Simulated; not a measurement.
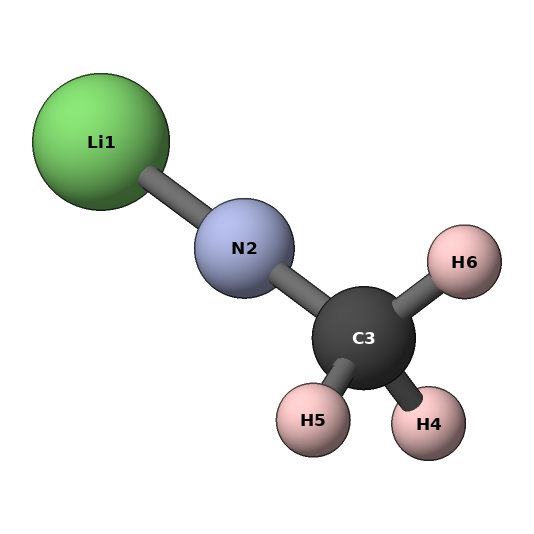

The questions are on Mulliken charges. The species is neutral and a spin doublet. The computed structure is the end point of a PBE0-D4/def2-TZVP optimisation. No frequency run is at hand to confirm it as a minimum. Method: UKS PBE0-D4/def2-TZVP.

List the Mulliken charges.

```json
{"atom": "Li1", "value (e)": "0.67"}
{"atom": "N2", "value (e)": "−0.77"}
{"atom": "C3", "value (e)": "−0.20"}
{"atom": "H4", "value (e)": "0.11"}
{"atom": "H5", "value (e)": "0.09"}
{"atom": "H6", "value (e)": "0.09"}
```

Mulliken values depend strongly on the basis set and can even reverse the polarity of a bond.

The PBE0-D4/def2-TZVP relaxation behind this (6 atoms in its input) took 33 s of wall time on 2 threads of Arm Neoverse V2. The host was shared, so the time is rough. The program was a development build.
